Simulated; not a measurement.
# ZrS2 on MoTe2: bands of a van der Waals stack, part 4 of 4

On which sheet do the band edges of ZrS2 on MoTe2 lie?

DFT, PBE, plane-wave PAW, default files, scalar-relativistic (the session's first sound run).

So far, gap on the k-mesh (eV): step 2 (relaxation, PBE) 0.129; step 3 (unfolding onto the small cell, PBE) 0.129; step 4 (unfolding onto the lower sheet, PBE) 0.129; step 5 (with spin–orbit coupling, PBE spin-orbit) 0.0563.

### 6. Density and potential on the grid

This step: DFT, PBE, plane-wave PAW, default files, scalar-relativistic.

The density, the localisation function and the potential are written on the grid, to look at the bonding.

Input file input.yaml:

```yaml
crystal:
  lattice:
    - [3.5951159275, 0.0, 0.0]
    - [-1.7975579638, 3.1134617228, 0.0]
    - [0.0, 0.0, 23.6456139903]
  atoms:
    - { symbol: S, position: [0.6666666667, 0.3333333333, 0.7142144506] }
    - { symbol: Zr, position: [0.0, 0.0, 0.6514947779] }
    - { symbol: S, position: [0.3333333333, 0.6666666667, 0.5888790082] }
    - { symbol: Te, position: [0.3333333333, 0.6666666667, 0.4378907402] }
    - { symbol: Mo, position: [0.0, 0.0, 0.3625396361] }
    - { symbol: Te, position: [0.3333333333, 0.6666666667, 0.2871245521] }
kpoints:
  mp_grid: { grid: [12, 12, 1] }
scf:
  occupations: { method: fermi_dirac, width: 0.02 }
  n_extra_bands: 8
hamiltonian:
  xc: pbe
  pseudopotentials: { kind: paw }
output:
  forces: true
  write_density: true
  write_potential: true
  elf: true
  volumetric_format: npy
efield:
  axis: 3
  dipole_correction: true
```

On the command line:

```bash
dft run input.yaml --threads 4 --pin off --max-ram 12288MiB --backend cpu --events-out ev --progress --plain --runs-dir out
```

Numbers of over 12 decimals in the logs are rounded to 6 here.

Log:

```text
[...]
Crystal: 6 atoms, lattice volume = 264.671 Å³
Basis set: ecut = 420 eV, 5095 PW (Γ), exchange–correlation on 50×50×320 points (8 copies of the dense FFT grid, shifted against one another)
Bands: 43, of which v1, the nominal top of the filled ones, is band 35 counted from 1 (34 counted from 0)
Symmetry: 6 space group operations
[...]
k-points: 19 of 144 (time reversal used)
[...]
SCF iter   1: F=—  HF=-24909.311774 eV  |F-HF|=—  |Δ(HF+E_count)|=         —  Δρ=2.87e-3  dr2=1.56e-1  ethr=1.77e-3  p=-0.087 e·Å  D=-5.96e-2 V/Å  ΔV_dip=1.41 eV  dr2_dipole=8.40e-2  V_vac-E_F(+/−)=5.79/4.38 eV  ⟨swp⟩=10.7  Hψ=3823  notcnv=0
[...]
SCF iter  11: F=-24909.288703 eV  HF=-24909.288703 eV  |F-HF|=8.10e-9  |Δ(HF+E_count)|=   5.44e-8  Δρ=9.95e-7  dr2=1.01e-8  ethr=1.43e-10  p=-0.035 e·Å  D=-2.40e-2 V/Å  ΔV_dip=0.57 eV  dr2_dipole=6.36e-9  V_vac-E_F(+/−)=5.46/4.89 eV  ⟨swp⟩=17.9  Hψ=5983  notcnv=0
SCF 1 converged in 11 iterations: F = -24909.288703 eV  dr2 = 1.01e-8
[...]
SCF converged after 11 iterations
Free energy (F): -24909.288703 eV
[...]
Internal energy: -24909.288454 eV  (E = F + TS)
E sigma→0 (E₀):  -24909.288579 eV
Entropy (-TS):   -0.000250 eV (-0.042 meV/atom)
Fermi energy:    3.153672 eV
Dipole field:    D = -0.024095 V/Å  (p = -0.035244 e·Å, saw-weighted, corrected)
Work function:   Φ+ = 5.4568 eV   Φ− = 4.8870 eV
[...]
--- Forces (eV/Å), atoms counted from 1 ---
  atom   1  S      0.00000000     0.00000000     0.10084217
  atom   2  Zr     0.00000000     0.00000000     0.06666762
  atom   3  S      0.00000000    -0.00000000     0.00052389
  atom   4  Te    -0.00000000    -0.00000000     0.00867576
  atom   5  Mo     0.00000000     0.00000000    -0.03358999
  atom   6  Te    -0.00000000    -0.00000000    -0.14309738
  max |Σ_I F_I| component: 2.21e-5 eV/Å
--- Band table (eV; the first three rows and the last of 19) ---
  k-point 0: bands = [... 31 lower, 2.1601, 2.2521, 2.2521, 2.8851, 3.9421, 3.9421, 4.7621, 6.0528, ... 4 higher]
  k-point 1: bands = [... 31 lower, 2.0237, 2.0530, 2.3913, 2.8663, 4.0013, 4.2007, 4.8685, 5.6952, ... 4 higher]
  k-point 2: bands = [... 31 lower, 1.6725, 1.7428, 2.4573, 2.7470, 3.8963, 4.6992, 5.0017, 5.1725, ... 4 higher]
  k-point 18: bands = [... 31 lower, 0.4527, 0.5538, 1.5821, 3.0948, 4.0742, 4.8086, 5.0630, 5.3152, ... 4 higher]
```

The job ended after 8.4 s (4 threads of Arm Neoverse V1, shared host; peak memory 0.69 GiB; 32 s of CPU time).

Numbers from this step:

| Property | Result |
| --- | --- |
| free energy | -24909.2887 eV |
| energy at zero smearing | -24909.2886 eV |
| Fermi energy | 3.154 eV |
| gap on the k-mesh | 0.1291 eV |
| ionisation potential, upper face | 5.515 eV |
| ionisation potential, lower face | 4.947 eV |

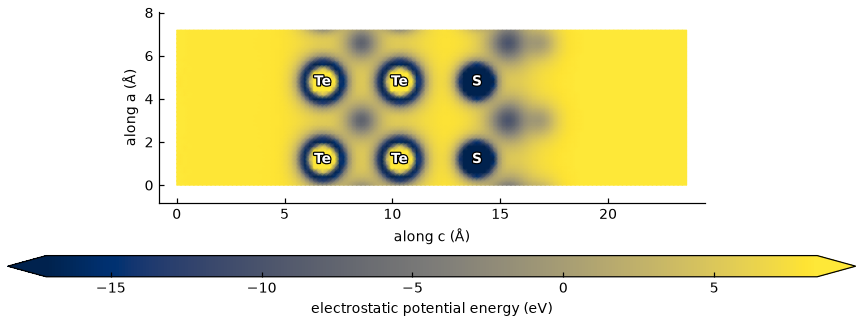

Electrostatic potential energy in the ca plane at fractional y = 0.667, with atoms of S and Te within 0.2 Å of it. With pseudopotentials it is smooth inside the atoms' cores, unlike the true potential.

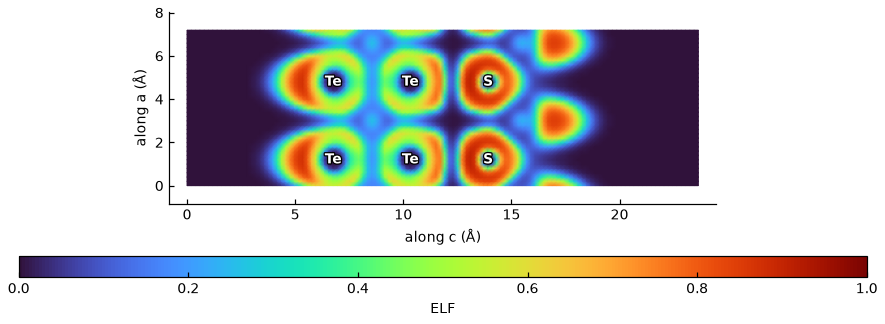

ELF in the ca plane at fractional y = 0.667, with atoms of S and Te within 0.2 Å of it. It is the smooth field of the valence electrons, not physical close to the nuclei.

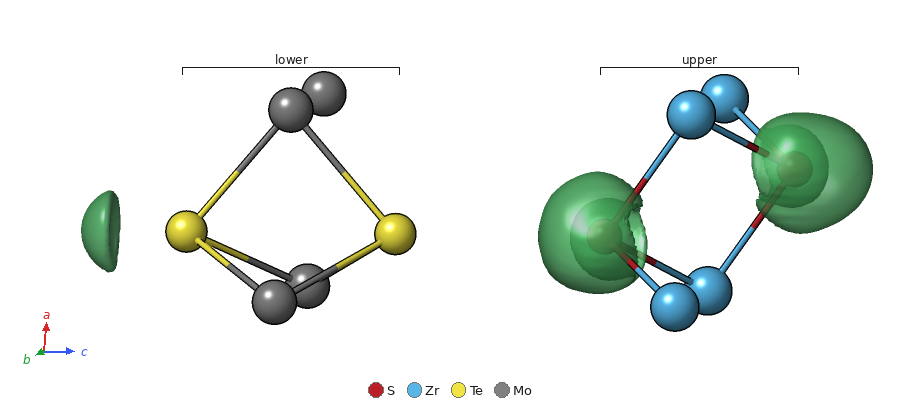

Surface of ELF = 0.83. Bonds to atoms that aren't drawn are left out.

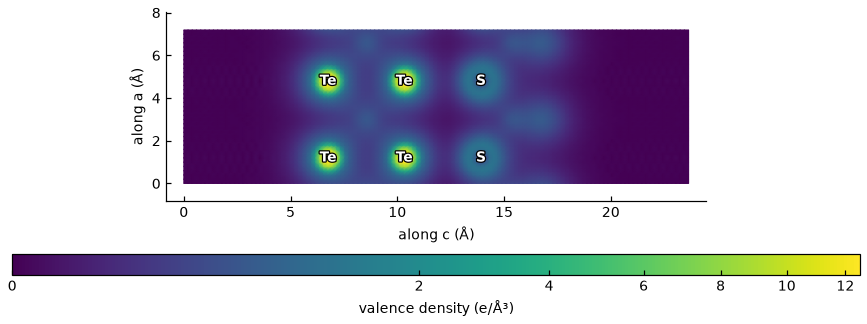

Valence density in the ca plane at fractional y = 0.667, with atoms of S and Te within 0.2 Å of it. It is the smooth field of the valence electrons, not physical close to the nuclei. The colour scale is stretched toward low values.

### 7. Other settings

This step: DFT, PBE, plane-wave PAW, default files, scalar-relativistic; changed: scf.occupations.method = "tetrahedron".

Some settings are changed to see whether the read-outs move.

input.yaml, as its differences from that of step 6:

```diff
@@ -15,4 +15,4 @@
 scf:
-  occupations: { method: fermi_dirac, width: 0.02 }
-  n_extra_bands: 8
+  occupations: { method: tetrahedron }
+  n_extra_bands: 10
 hamiltonian:
@@ -22,6 +22,9 @@
   forces: true
-  write_density: true
   write_potential: true
-  elf: true
-  volumetric_format: npy
+  volumetric_format: []
+  dos:
+    projected: true
+    de: 0.05
+    e_range: [-30, 12]
+    method: { smearing: { sigma: 0.12, scheme: gaussian } }
 efield:
```

Log:

```text
Warning: output.forces, output.stress, relax.cell or npt_langevin: where a Kohn–Sham band that disperses or a degenerate level is filled in part under the method tetrahedron, the forces or the stress that this run publishes need not agree with its energy (scf.occupations.method in the input reference, under Limitations); prefer a smearing scheme for the forces or the stress
[...]
Crystal: 6 atoms, lattice volume = 264.671 Å³
Basis set: ecut = 420 eV, 5095 PW (Γ), exchange–correlation on 50×50×320 points (8 copies of the dense FFT grid, shifted against one another)
Bands: 45, of which v1, the nominal top of the filled ones, is band 35 counted from 1 (34 counted from 0)
Symmetry: 6 space group operations
[...]
k-points: 19 of 144 (time reversal used)
[...]
SCF iter   1: F=—  HF=-24909.311965 eV  |F-HF|=—  |Δ(HF+E_count)|=         —  Δρ=2.87e-3  dr2=1.56e-1  ethr=1.77e-3  p=-0.087 e·Å  D=-5.96e-2 V/Å  ΔV_dip=1.41 eV  dr2_dipole=8.39e-2  V_vac-E_F(+/−)=6.26/4.85 eV  ⟨swp⟩=8.5  Hψ=3896  notcnv=0  defer=5
[...]
SCF iter  10: F=-24909.288635 eV  HF=-24909.288635 eV  |F-HF|=5.05e-8  |Δ(HF+E_count)|=   3.22e-7  Δρ=4.19e-6  dr2=5.02e-8  ethr=1.43e-10  p=-0.034 e·Å  D=-2.33e-2 V/Å  ΔV_dip=0.55 eV  dr2_dipole=9.45e-9  V_vac-E_F(+/−)=5.50/4.95 eV  ⟨swp⟩=15.8  Hψ=6484  notcnv=0
SCF 1 converged in 10 iterations: F = -24909.288635 eV  dr2 = 5.02e-8
[...]
SCF converged after 10 iterations
Stability not checked: this state was not tested for a lower state beside it, because cold or Methfessel-Paxton smearing, or corrected tetrahedra, fill the levels in a way that the test cannot read (fill_not_monotonic; see scf.lower_state_search)
Free energy (F): -24909.288635 eV
[...]
Internal energy: -24909.288635 eV  (E = F + TS)
E sigma→0 (E₀):  -24909.288635 eV
Fermi energy:    3.103007 eV
Dipole field:    D = -0.023409 V/Å  (p = -0.034239 e·Å, saw-weighted, corrected)
Work function:   Φ+ = 5.4991 eV   Φ− = 4.9456 eV
[...]
--- Forces (eV/Å), atoms counted from 1 ---
  atom   1  S      0.00000000     0.00000000     0.10113177
  atom   2  Zr     0.00000000     0.00000000     0.06375285
  atom   3  S     -0.00000000    -0.00000000     0.00236069
  atom   4  Te    -0.00000000    -0.00000000     0.00685426
  atom   5  Mo     0.00000000     0.00000000    -0.03123675
  atom   6  Te    -0.00000000    -0.00000000    -0.14277185
  max |Σ_I F_I| component: 9.10e-5 eV/Å
--- Band table (eV; the first three rows and the last of 19) ---
  k-point 0: bands = [... 31 lower, 2.1675, 2.2443, 2.2443, 2.8914, 3.9335, 3.9335, 4.7542, 6.0603, ... 6 higher]
  k-point 1: bands = [... 31 lower, 2.0206, 2.0557, 2.3981, 2.8725, 3.9927, 4.1921, 4.8607, 5.7028, ... 6 higher]
  k-point 2: bands = [... 31 lower, 1.6755, 1.7502, 2.4637, 2.7528, 3.8879, 4.6906, 5.0019, 5.1774, ... 6 higher]
  k-point 18: bands = [... 31 lower, 0.4549, 0.5470, 1.5883, 3.1030, 4.0822, 4.8000, 5.0691, 5.3107, ... 6 higher]
```

Elapsed: 7 s, on 4 threads; peak memory 0.68 GiB.

This step gave:

| Property | Result |
| --- | --- |
| free energy | -24909.2886 eV |
| Fermi energy | 3.103 eV |
| gap on the k-mesh | 0.1131 eV |
| ionisation potential, upper face | 5.498 eV |
| upper vacuum level less the lowest empty level (Kohn–Sham affinity) | 5.385 eV |

Simulated valence spectra by photon energy, shown to 13 eV, since a deeper line would dwarf them at some energies; the 100 % can be that line's tail at the edge; this run's widths, added to any smearing of the DOS itself: Gaussian 0.2 eV, Lorentzian 0.1 eV plus 0.05 an eV of depth. Table of intensity by binding energy, zero at the valence-band maximum; values in % of the maximum within 13 eV:

```csv
binding energy (eV),21.2 eV,60 eV,100 eV,1486.7 eV,8047.8 eV
0,15.8,6.65,3.68,20.1,10.1
2,64.1,82.8,84.9,78.5,45.2
4,72.5,76.8,77.6,79.0,49.8
6,3.00,3.33,3.27,4.33,3.61
8,0.724,1.43,1.34,2.93,3.88
10,2.56,4.51,4.40,25.3,51.9
12,-,49.0,45.5,72.6,73.5
```

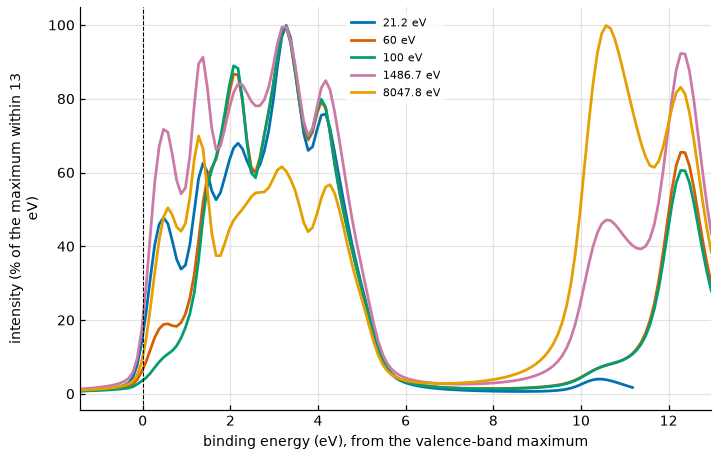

Intensity against binding energy.

Maxima picked by a test of local sharpness, so broad peaks and shoulders can be missing; peaks within 0.45 eV of a curve's cut are left out. Valence peaks, by row:

```
photon energy (eV)  binding energy (eV)  height (% of the maximum within 13 eV)  main shell  its share (%)
              21.2                 10.4                                   4.009       Mo 4d          82.39
              21.2                 4.15                                   76.39       Zr 4d          43.78
              21.2                 3.25                                     100       Zr 4d          52.13
              21.2                 2.15                                      68        S 3p          38.14
              21.2                  1.4                                   62.68       Mo 4d          48.29
              21.2                  0.5                                   47.81       Mo 4d          73.46
                60                 27.7                                   69.22       Zr 4p          97.98
                60                 12.3                                   65.95        S 3s           92.8
                60                  4.1                                   79.53        S 3p          78.36
                60                 3.25                                     100        S 3p          77.58
                60                  2.1                                   87.52        S 3p          85.08
                60                 0.55                                   19.06       Mo 4d             54
               100                 27.7                                    33.7       Zr 4p          95.64
               100                 12.3                                   60.99        S 3s          94.42
               100                  4.1                                   80.08        S 3p          88.32
               100                 3.25                                     100        S 3p          87.85
               100                  2.1                                   89.73        S 3p          93.52
              1487                 27.7                                   215.5       Zr 4p          99.53
              1487                 12.3                                   92.84        S 3s          83.75
              1487                 10.6                                   47.24       Te 5s          77.71
              1487                 4.15                                   84.99       Te 5p          31.57
              1487                 3.25                                     100        S 3p          27.75
              1487                  2.2                                    84.3        S 3p          29.86
              1487                 1.35                                   92.26       Mo 4d          39.75
              1487                  0.5                                   72.26       Mo 4d          57.16
              8048                 27.7                                   158.3       Zr 4p          99.61
              8048                12.25                                   83.17        S 3s          72.06
              8048                 10.6                                     100       Te 5s          92.82
              8048                 4.25                                   56.93       Te 5p          70.23
              8048                 3.15                                   61.64       Te 5p          61.22
              8048                  1.3                                   70.37       Te 5p          76.55
              8048                  0.6                                   50.48       Te 5p          77.69
```

Spectra as before, but with a recipe of its own (widths, and in some runs the light), which changes peak heights and what is resolved: Gaussian 0.2 eV, Lorentzian 0.1 eV plus 0.05 times the binding energy, unpolarised light, analyser at 60°, emission 30° from the normal, Fermi edge at 77 K; some photon energies differ too.

The two runs compared:

```csv
quantity,this run,base run,difference
"ionisation potential, upper face (eV)",5.4979,5.5148,-0.0169
upper vacuum level less the lowest empty level (Kohn–Sham affinity) (eV),5.3848,5.3857,-9.0e-4
gap on the k-mesh (eV),0.11313,0.12912,-0.0160
```

The ionisation potential, upper vacuum level less the lowest empty level (Kohn–Sham affinity) and gap on the k-mesh move by 0.02 eV at most against the base run, so this change doesn't matter for them.

### 8. Outcome

| Property | Result |
| --- | --- |
| least gap of the main run, on its meshes and path | 0.13 eV |
| ionisation potential, upper and lower face | 5.51 and 4.95 eV |
| strongest listed peak within 13 eV of the zero, at 1486.7 eV | 12.3 eV binding, mostly S 3s |
| strongest listed peak within 13 eV of the zero, at 21.2 eV | 3.2 eV binding, led by Zr 4d |
| Zr 4d centre of the filled part | -4.72 eV (2.8 states an atom) |

In words: ZrS2 on MoTe2 has a gap of 0.13 eV without spin–orbit coupling and 0.06 eV with it. At 21.2 eV the valence spectrum has its highest listed peaks within 10.8 eV at 0.5 eV (Mo 4d), 1.4 eV (mixed, Mo 4d leading), 2.1 eV (mixed, S 3p leading), 3.2 eV (mixed, Zr 4d leading) and 4.1 eV (mixed, S 3p leading). At 1486.7 eV the valence spectrum has its highest listed peaks within 13 eV at 1.3 eV (mixed, Te 5p leading), 2.2 eV (mixed, Te 5p leading), 3.2 eV (mixed, Te 5p leading), 4.2 eV (mixed, Te 5p leading) and 12.3 eV (S 3s), and the deeper Zr 4p line at 27.7 eV is higher still (without the spin–orbit splitting that a measurement shows). The shell named is the one with most of the intensity, cross sections included, not always the one with most states there. In the main run, from 1486.7 eV towards hard X-rays the Te 5s share grows by 17 points, as its cross section falls more slowly with photon energy than those of the shells it gains on. With unfolded onto the lower sheet's zone, the ionisation potential stays within 0.02 eV. With spin-orbit coupling on, the ionisation potential moves from 5.51 to 5.44 eV. Semilocal Kohn–Sham gaps are too small. Each sheet is strained by 0.96 % to share the cell, which shifts its band edges from those of the free sheet.

[Logs are printed without paths, hosts, clocks, repeated set-up lines and the standing remarks that a program may print on its own settings, such as how far it seeks lower states.]

[Hosts, paths, dates, database ids (printed as entryN), source tags and the programs' standing remarks are cut or masked in the printed files.]

[Maps of the electrostatic potential energy from the program leave out the sawtooth potential of an applied field or a dipole correction, so their vacuum need not be flat; work functions include it.]
